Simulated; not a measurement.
The compound is SrMoO3 (Pm-3m).

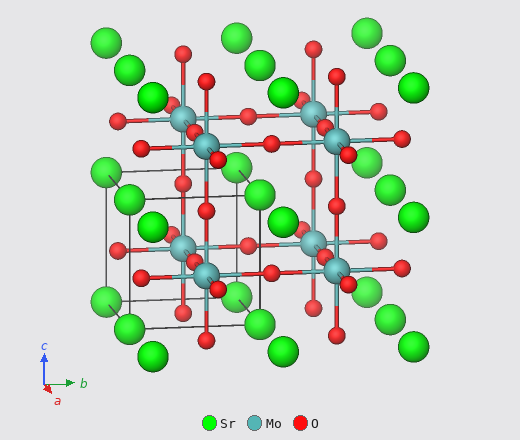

The structure (strontium green, molybdenum teal, oxygen red). 2×2×2 cells are drawn. Some periodic images of atoms are drawn too.

```
Sr Mo O
1.0
     0.00000   -3.97600    0.00000
     0.00000    0.00000    3.97600
    -3.97600    0.00000    0.00000
Sr Mo O
1 1 3
Cartesian
  0.0000 0.0000 0.0000
  -1.9880 -1.9880 1.9880
  0.0000 -1.9880 1.9880
  -1.9880 -1.9880 0.0000
  -1.9880 0.0000 1.9880
```

 The program's search for lower electronic states was switched off, so nothing shows that the state found is the lowest. PAW set soft_2, made with PBE.

A constrained-RPA run (non-magnetic LDA; Mo t2g, bands v1 to c2, 4×4×4 mesh, medium accuracy) builds 3 functions on bands 3.8 eV wide, with 2.0 electrons in the window. The bare on-site interaction is 11.6 eV and the bare J 0.41 eV.

Estimate U, U′ and J.

On the Mo t2g shell, U = 2.99 eV (26 % of the bare value), U′ = 2.38 eV, J = 0.29 eV.

The parent state is non-magnetic and the interaction static (zero frequency); U depends on the window and the orbitals, so it belongs to this model alone.

The run (SCF and constrained RPA, LDA, SrMoO3, 5 atoms, k-mesh 8×8×8, cutoff 420 eV, screening k-mesh 4×4×4) took 6.5 s on 16 threads of Intel Xeon 6975P-C (Granite Rapids), shared host.

[Paths, hosts, dates, memory and timing lines, banners, echoed tables and standing remarks are left out of the program output.]

[Logs are printed without paths, hosts, clocks, repeated set-up lines and the standing remarks that a program may print on its own settings, such as how far it seeks lower states.]

[Runs of the session that timed out or met a known fault of the program may be left out.]

[Hosts, paths, dates, database ids (printed as entryN), source tags and the programs' standing remarks are cut or masked in the printed files.]
